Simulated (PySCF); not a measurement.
**C6H11OPSi: density, localisation and related maps**

```xyz
20

C    -2.4101   -1.6882   -0.3185
C    -1.7736   -0.5239   -0.2251
C    -0.3443   -0.3564   -0.0803
C     0.2674    0.8443   -0.0990
Si   -0.5793    2.5189   -0.2715
C     1.7654    0.8012    0.0121
P     2.0901   -0.8399    0.7548
O     3.3627   -1.5138    0.4907
C     0.5467   -1.5606    0.0847
H    -3.4792   -1.7337   -0.4341
H    -1.8973   -2.6348   -0.2913
H    -2.3388    0.3980   -0.2726
H    -1.2368    2.6194   -1.5766
H    -1.5576    2.6943    0.8049
H     0.4566    3.5470   -0.1614
H     2.1804    1.6305    0.5861
H     2.2382    0.8138   -0.9773
H     1.8106   -0.6554    2.1114
H     0.1146   -2.3196    0.7377
H     0.7792   -2.0302   -0.8778
```

Geometry: GFN2-xTB.

All numbers below come from PBE0/pcSseg-1, SCF density, gas phase, non-relativistic in PySCF 2.14.0.

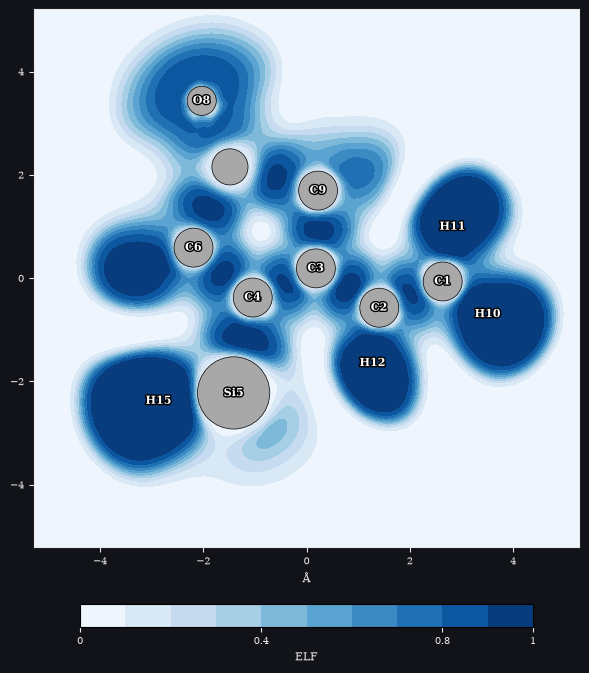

Figure 1. ELF on the plane of atoms C4, Si5 and H15. Grey discs cover the atomic cores.

### Interpret the plot.

- The section cuts through C, Si, O and H sites.
- C–C (1.33 Å): the ELF peaks at about 0.95 between the atoms: a multiple bond.
- C–Si (1.88 Å): the ELF peaks at about 0.95 between the atoms: a shared electron pair.
- C–H (1.08 Å): the ELF climbs to about 1 towards the hydrogen, as it does in any bond to H; a covalent bond by its length.
- C–C (1.45 Å): the ELF peaks at about 0.95 between the atoms (localised, covalent bonding).
- C–C (1.50 Å): the ELF peaks at about 0.95 between the atoms; a shared electron pair.
- The ELF also peaks beside O8, away from the bonds: lone-pair regions.

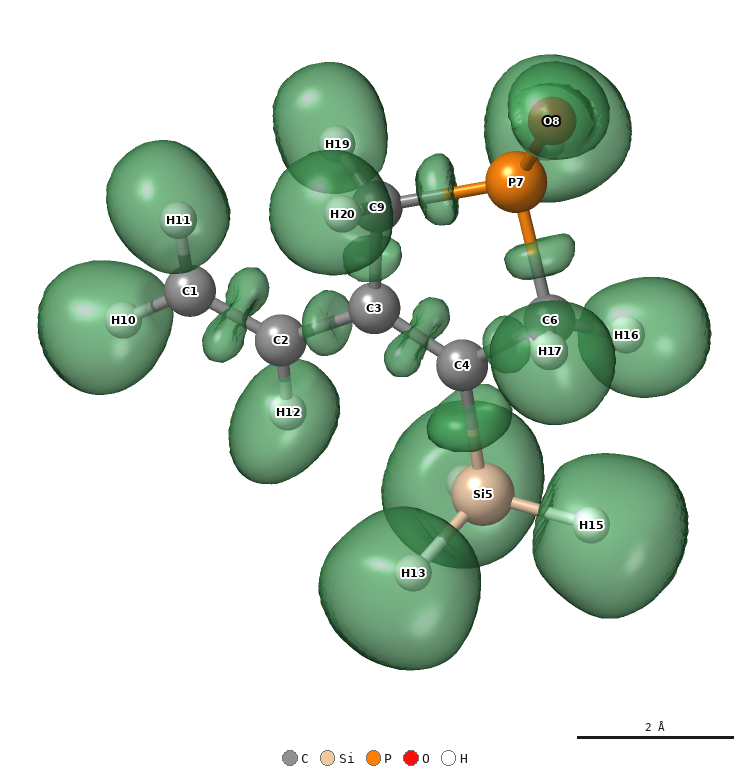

Figure 2. Isosurface of the ELF at 0.85 (green), seen at a tilt. Core shells and regions of very low density are left out.

### Where are the electrons localised?

At this value the surface marks out five regions between bonded C–C atoms (shared pairs), two regions between bonded C–P atoms (shared pairs), one region between bonded C–Si atoms (shared pairs), eleven regions around hydrogen nuclei and one lobe on O, pointing away from the bonds (lone pairs, which may merge into one lobe). Profiles from the grid: P–O (1.46 Å): the ELF peaks at about 0.80 between the atoms: a polar covalent bond.

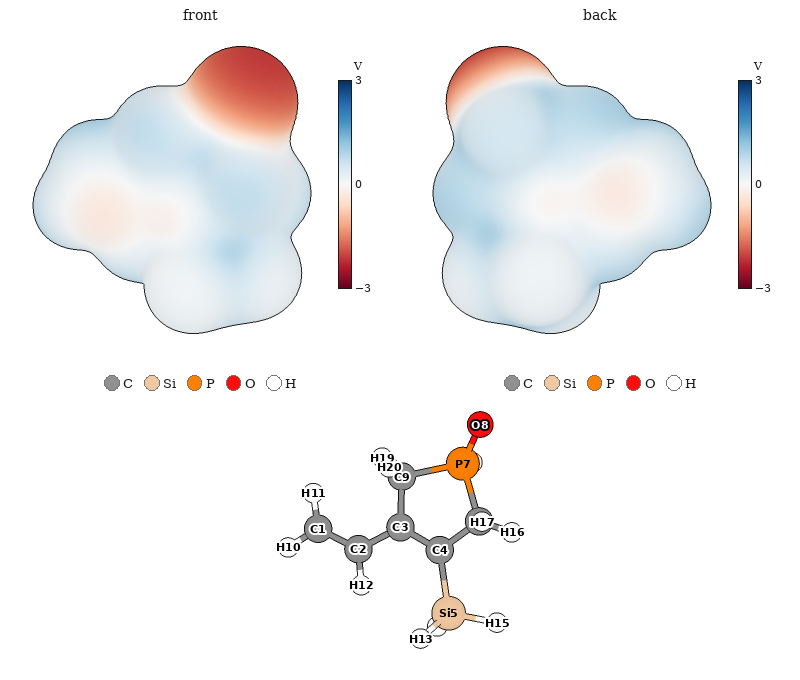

Figure 3. The molecular electrostatic potential painted on the density surface at 0.001 e/bohr³, seen from the front and from behind; red is negative and blue positive. The bare structure is drawn below in the same view.

### Which sites attract a positive test charge, and which a negative one?

A positive charge is drawn to the negative regions and a negative charge to the positive ones. The most negative region (about −2.1 V, or −48 kcal/mol for a unit charge) lies over O8, the most positive (about +0.9 V, or +21 kcal/mol for a unit charge) over Si5, H11, H16 and H19. O8 is a likely acceptor of a hydrogen bond.

### How polar is the molecule by this calculation?

Its dipole moment is 3.79 D.

The PBE0/pcSseg-1 NMR shielding run behind this (20 atoms in its input) took 2.8 min (wall time) on one thread (processor not recorded).
